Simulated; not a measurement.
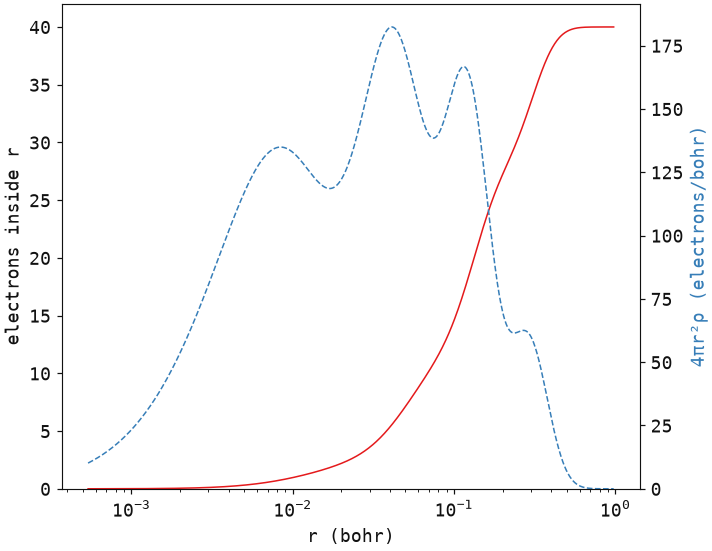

Np⁵³⁺ (Z = 93, 40 electrons) in the configuration [Kr] 4d4 (high spin). Level of theory: scalar-relativistic Kohn-Sham, SCAN, spin-polarised, spherical densities, finite nucleus. Computed with the in-house radial solver.

```
Z 93
configuration [Kr] 4d4
relativity scalar-relativistic
functional scan,scan
spin polarised
nucleus finite rms 5.7436 fm
c 137.035999084
```

The plot shows the number of electrons inside radius r (solid) and the radial density 4πr²ρ (dashed).

**Describe it and give its main numbers.**

The count levels off at 40 electrons. Half of them lie within 0.133 bohr, 90 % within 0.346 bohr and 99 % within 0.499 bohr. The radial density has minima at 0.0169, 0.0743 and 0.235 bohr, where the count stands at 1.8, 10.8 and 29.5; these part the shells that the density resolves.

The run behind this needed 0.16 s (wall time) on one thread (processor not recorded).
